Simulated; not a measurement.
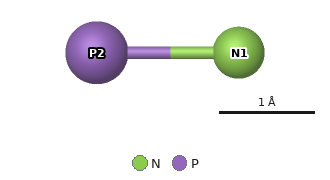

**Figure 1.** The input geometry (ball-and-stick view, seen on its broad side; atoms are numbered from 1 in the order of the input). Bond lengths as drawn: N–P 1.49 Å.

**Run report: PN, geometry relaxation**

- system: PN (phosphorous nitride)
- method: CCSD(T)/cc-pVTZ, RHF

The atoms were displaced at random from an optimised geometry. Figures and captions count atoms from 1; the log counts them from 0 in places.

**The input**
```yaml
crystal:
  periodic: [false, false, false]
  atoms:
    - {symbol: N, position_ang: [-0.091514, -0.050204, -0.064568]}
    - {symbol: P, position_ang: [-0.017552, 0.168931, 1.410264]}
basis:
  gaussian: {orbitals: cc-pVTZ}
correlation: {method: ccsd_t}
scf: {omitted_lower_state_checks: [cluster_reference]}
relax: {}
```

Run as:
```bash
dft run molecule.yaml --threads 1 --pin off --max-ram 2610MiB --events-out events.jsonl --progress --plain --runs-dir runs
```

**The program's output**
```
The last accepted step is kept in runs//last_step.txt (removed where the run ends without a failure and the disk answers)
Functional definition: HF
  name "HF"
  exchange = exact_x
  correlation = 0
these checks for a lower state are left out or cut short: cluster_reference
426 factors; integrals over basis functions are off by at most 3.1e-4 eV
mean field evaluation 1: about -10749.8149 eV, gradient 3.7e1 eV
mean field evaluation 2: about -10749.8183 eV, gradient 3.7e1 eV
mean field evaluation 4: about -10753.2268 eV, gradient 2.4e0 eV
mean field evaluation 8: about -10753.2624 eV, gradient 9.1e-2 eV
mean field -10753.26248293 eV, -395.1751074247 hartree, gradient 1.5e-6 eV, S^2 0.000000; 0 other end points of the search recorded, 0 dependent functions left out; unrestricted orbitals would lower it
6 core orbitals not correlated: weight in the atoms' cores, before any rotation towards them, 1.000 or more for the frozen orbitals, at most 0.000 for the correlated occupied ones
reference -10753.26248293 eV, -395.1751074247 hartree; 5, 5 occupied and 53, 53 virtual orbitals, 426 factors
second order -9.51952385 eV of doubles, -0.00000000 eV of singles
cycle   1  -8.88511131 eV  change    6.3e-1 eV  update   1.2e-1
cycle   2  -9.36112155 eV  change   -4.8e-1 eV  update   4.6e-2
cycle   3  -9.46080510 eV  change   -1.0e-1 eV  update   1.7e-2
cycle   4  -9.46117004 eV  change   -3.6e-4 eV  update   5.0e-3
cycle   5  -9.46788464 eV  change   -6.7e-3 eV  update   2.3e-3
cycle   6  -9.46859443 eV  change   -7.1e-4 eV  update   5.5e-4
cycle   7  -9.46865983 eV  change   -6.5e-5 eV  update   1.7e-4
cycle   8  -9.46881883 eV  change   -1.6e-4 eV  update   4.9e-5
cycle   9  -9.46883566 eV  change   -1.7e-5 eV  update   1.4e-5
cycle  10  -9.46882281 eV  change    1.3e-5 eV  update   3.8e-6
cycle  11  -9.46882647 eV  change   -3.7e-6 eV  update   1.4e-6
perturbative correction -0.63447061 eV, -0.0233163648 hartree
the calculation of the forces begins
relax step   1: F+E_penalty+E_count = -10763.36578001 eV  Δ(F+E_penalty+E_count) = +0.000e0 eV  max|allowed force component| = 9.033e-1 eV/Å  Δτ_max = 0.0000 Å  (40 SCF iters, accepted)
these checks for a lower state are left out or cut short: starts, cluster_reference, orbital_swaps, neighbouring_geometries, increment
426 factors; integrals over basis functions are off by at most 3.1e-4 eV
mean field evaluation 16: about -10753.2314 eV, gradient 5.1e-1 eV
mean field -10753.23595214 eV, -395.1741324362 hartree, gradient 1.2e-6 eV, S^2 0.000000; 0 other end points of the search recorded, 0 dependent functions left out; unrestricted orbitals would lower it
6 core orbitals not correlated: weight in the atoms' cores, before any rotation towards them, 1.000 or more for the frozen orbitals, at most 0.000 for the correlated occupied ones
reference -10753.23595214 eV, -395.1741324362 hartree; 5, 5 occupied and 53, 53 virtual orbitals, 426 factors
second order -9.55924577 eV of doubles, -0.00000000 eV of singles
cycle   1  -8.89798824 eV  change    6.6e-1 eV  update   1.2e-1
cycle   2  -9.38387598 eV  change   -4.9e-1 eV  update   4.7e-2
cycle   3  -9.48510793 eV  change   -1.0e-1 eV  update   1.7e-2
cycle   4  -9.48582947 eV  change   -7.2e-4 eV  update   5.1e-3
cycle   5  -9.49286931 eV  change   -7.0e-3 eV  update   2.4e-3
cycle   6  -9.49360464 eV  change   -7.4e-4 eV  update   5.7e-4
cycle   7  -9.49366645 eV  change   -6.2e-5 eV  update   1.7e-4
cycle   8  -9.49383821 eV  change   -1.7e-4 eV  update   5.1e-5
cycle   9  -9.49385515 eV  change   -1.7e-5 eV  update   1.5e-5
cycle  10  -9.49384108 eV  change    1.4e-5 eV  update   4.1e-6
cycle  11  -9.49384515 eV  change   -4.1e-6 eV  update   1.5e-6
perturbative correction -0.64102086 eV, -0.0235570822 hartree
the calculation of the forces begins
relax step   2: F+E_penalty+E_count = -10763.37081816 eV  Δ(F+E_penalty+E_count) = -5.038e-3 eV  max|allowed force component| = 4.060e-1 eV/Å  Δτ_max = 0.0038 Å  (37 SCF iters, accepted)
these checks for a lower state are left out or cut short: starts, cluster_reference, orbital_swaps, neighbouring_geometries, increment
426 factors; integrals over basis functions are off by at most 3.1e-4 eV
mean field evaluation 32: about -10753.2110 eV, gradient 1.2e-6 eV
mean field -10753.21098499 eV, -395.1732149102 hartree, gradient 1.2e-6 eV, S^2 0.000000; 0 other end points of the search recorded, 0 dependent functions left out; unrestricted orbitals would lower it
6 core orbitals not correlated: weight in the atoms' cores, before any rotation towards them, 1.000 or more for the frozen orbitals, at most 0.000 for the correlated occupied ones
reference -10753.21098499 eV, -395.1732149102 hartree; 5, 5 occupied and 53, 53 virtual orbitals, 426 factors
second order -9.59247515 eV of doubles, -0.00000000 eV of singles
cycle   1  -8.90852372 eV  change    6.8e-1 eV  update   1.3e-1
cycle   2  -9.40280037 eV  change   -4.9e-1 eV  update   4.8e-2
cycle   3  -9.50531596 eV  change   -1.0e-1 eV  update   1.7e-2
cycle   4  -9.50634566 eV  change   -1.0e-3 eV  update   5.3e-3
cycle   5  -9.51366882 eV  change   -7.3e-3 eV  update   2.4e-3
cycle   6  -9.51442523 eV  change   -7.6e-4 eV  update   5.9e-4
cycle   7  -9.51448142 eV  change   -5.6e-5 eV  update   1.8e-4
cycle   8  -9.51466430 eV  change   -1.8e-4 eV  update   5.3e-5
cycle   9  -9.51468199 eV  change   -1.8e-5 eV  update   1.6e-5
cycle  10  -9.51466793 eV  change    1.4e-5 eV  update   4.2e-6
cycle  11  -9.51467215 eV  change   -4.2e-6 eV  update   1.6e-6
perturbative correction -0.64648652 eV, -0.0237579415 hartree
the calculation of the forces begins
relax step   3: F+E_penalty+E_count = -10763.37214366 eV  Δ(F+E_penalty+E_count) = -1.326e-3 eV  max|allowed force component| = 1.166e-2 eV/Å  Δτ_max = 0.0031 Å  (37 SCF iters, accepted)
these checks for a lower state are left out or cut short: starts, cluster_reference, orbital_swaps, neighbouring_geometries, increment
426 factors; integrals over basis functions are off by at most 3.1e-4 eV
mean field -10753.21019826 eV, -395.1731859984 hartree, gradient 5.0e-6 eV, S^2 0.000000; 0 other end points of the search recorded, 0 dependent functions left out; unrestricted orbitals would lower it
6 core orbitals not correlated: weight in the atoms' cores, before any rotation towards them, 1.000 or more for the frozen orbitals, at most 0.000 for the correlated occupied ones
reference -10753.21019826 eV, -395.1731859984 hartree; 5, 5 occupied and 53, 53 virtual orbitals, 426 factors
second order -9.59347294 eV of doubles, -0.00000000 eV of singles
cycle   1  -8.90883641 eV  change    6.8e-1 eV  update   1.3e-1
cycle   2  -9.40336719 eV  change   -4.9e-1 eV  update   4.8e-2
cycle   3  -9.50592133 eV  change   -1.0e-1 eV  update   1.7e-2
cycle   4  -9.50695904 eV  change   -1.0e-3 eV  update   5.3e-3
cycle   5  -9.51429033 eV  change   -7.3e-3 eV  update   2.4e-3
cycle   6  -9.51504855 eV  change   -7.6e-4 eV  update   5.9e-4
cycle   7  -9.51510505 eV  change   -5.7e-5 eV  update   1.8e-4
cycle   8  -9.51528788 eV  change   -1.8e-4 eV  update   5.3e-5
cycle   9  -9.51530641 eV  change   -1.9e-5 eV  update   1.6e-5
cycle  10  -9.51529121 eV  change    1.5e-5 eV  update   4.2e-6
cycle  11  -9.51529559 eV  change   -4.4e-6 eV  update   1.6e-6
perturbative correction -0.64665032 eV, -0.0237639609 hartree
the calculation of the forces begins
relax step   4: F+E_penalty+E_count = -10763.37214417 eV  Δ(F+E_penalty+E_count) = -5.143e-7 eV  max|allowed force component| = 1.090e-4 eV/Å  Δτ_max = 0.0001 Å  (26 SCF iters, accepted)
these checks for a lower state are left out or cut short: cluster_reference
426 factors; integrals over basis functions are off by at most 3.1e-4 eV
mean field -10753.21019826 eV, -395.1731859984 hartree, gradient 5.0e-6 eV, S^2 0.000000; 1 other end points of the search recorded, 0 dependent functions left out; unrestricted orbitals would lower it
6 core orbitals not correlated: weight in the atoms' cores, before any rotation towards them, 1.000 or more for the frozen orbitals, at most 0.000 for the correlated occupied ones
reference -10753.21019826 eV, -395.1731859984 hartree; 5, 5 occupied and 53, 53 virtual orbitals, 426 factors
second order -9.59347294 eV of doubles, -0.00000000 eV of singles
cycle   1  -8.90883641 eV  change    6.8e-1 eV  update   1.3e-1
cycle   2  -9.40336719 eV  change   -4.9e-1 eV  update   4.8e-2
cycle   3  -9.50592133 eV  change   -1.0e-1 eV  update   1.7e-2
cycle   4  -9.50695904 eV  change   -1.0e-3 eV  update   5.3e-3
cycle   5  -9.51429033 eV  change   -7.3e-3 eV  update   2.4e-3
cycle   6  -9.51504855 eV  change   -7.6e-4 eV  update   5.9e-4
cycle   7  -9.51510505 eV  change   -5.7e-5 eV  update   1.8e-4
cycle   8  -9.51528788 eV  change   -1.8e-4 eV  update   5.3e-5
cycle   9  -9.51530641 eV  change   -1.9e-5 eV  update   1.6e-5
cycle  10  -9.51529121 eV  change    1.5e-5 eV  update   4.2e-6
cycle  11  -9.51529559 eV  change   -4.4e-6 eV  update   1.6e-6
```

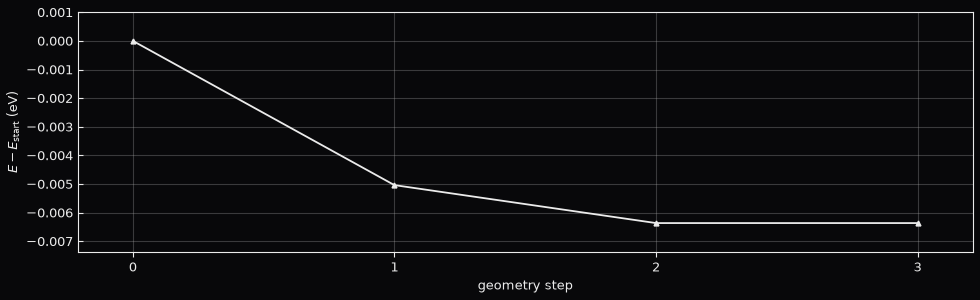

**Figure 2.** Progress of the relaxation, step by step (the first geometry is step 0 here and step 1 in the log). After 3 geometry steps the energy has fallen by 0.006 eV. Largest force component: 0.9 eV/Å at the start, 0.00011 eV/Å at the end. The largest moves after the best rigid fit, 0.007 Å, are those of N1 and P2. Largest moves by element: N 0.007 Å, P 0.007 Å. Among the contacts that change: N1–P2 1.493 → 1.507 Å. (Atoms are counted from 1 in the order of the input.)

```
perturbative correction -0.64665032 eV, -0.0237639609 hartree
the calculation of the forces begins
Total energy: -10763.37214417 eV, -395.5466306227 hartree
Atom 0 at    -0.091864    -0.051240    -0.071539 Å, force    -0.000005    -0.000016    -0.000109 eV/Å
Atom 1 at    -0.017202     0.169967     1.417235 Å, force     0.000005     0.000016     0.000109 eV/Å
Dipole moment:     0.026487     0.078474     0.528153 e Å
Checks for a lower state left out: cluster_reference
```

**Trajectory as extended XYZ (Å, eV, eV/Å), 4 frames, from step=1 to step=4**
```
2
Properties=species:S:1:pos:R:3:forces:R:3 step=1 energy=-10763.36578
N    -0.0915   -0.0502   -0.0646   -0.0453  -0.1342  -0.9033
P    -0.0176    0.1689    1.4103    0.0453   0.1342   0.9033
2
Properties=species:S:1:pos:R:3:forces:R:3 step=2 energy=-10763.37082
N    -0.0917   -0.0508   -0.0683   -0.0204  -0.0603  -0.4060
P    -0.0174    0.1695    1.4140    0.0204   0.0603   0.4060
2
Properties=species:S:1:pos:R:3:forces:R:3 step=3 energy=-10763.37214
N    -0.0919   -0.0512   -0.0714   -0.0006  -0.0017  -0.0117
P    -0.0172    0.1700    1.4171    0.0006   0.0017   0.0117
2
Properties=species:S:1:pos:R:3:forces:R:3 step=4 energy=-10763.37214
N    -0.0919   -0.0512   -0.0715    0.0000   0.0000  -0.0001
P    -0.0172    0.1700    1.4172    0.0000   0.0000   0.0001
```

**Key numbers**

```csv
quantity,value
outcome,converged
total energy,−395.546631 hartree
SCF energy,−395.173186 hartree
MP2 energy,−395.525740 hartree
CCSD energy,−395.522867 hartree
correlation energy,−0.373445 hartree
(T) correction,−0.023764 hartree
basis functions,64
largest force,0.000 eV/Å
T1 diagnostic,0.020
SCF solution under orbital rotations,stable within restricted orbitals
hardware,"1 thread of Arm Neoverse V1, 24 GiB of memory available, shared host"
wall time,11 s
peak memory,0.17 GiB
```
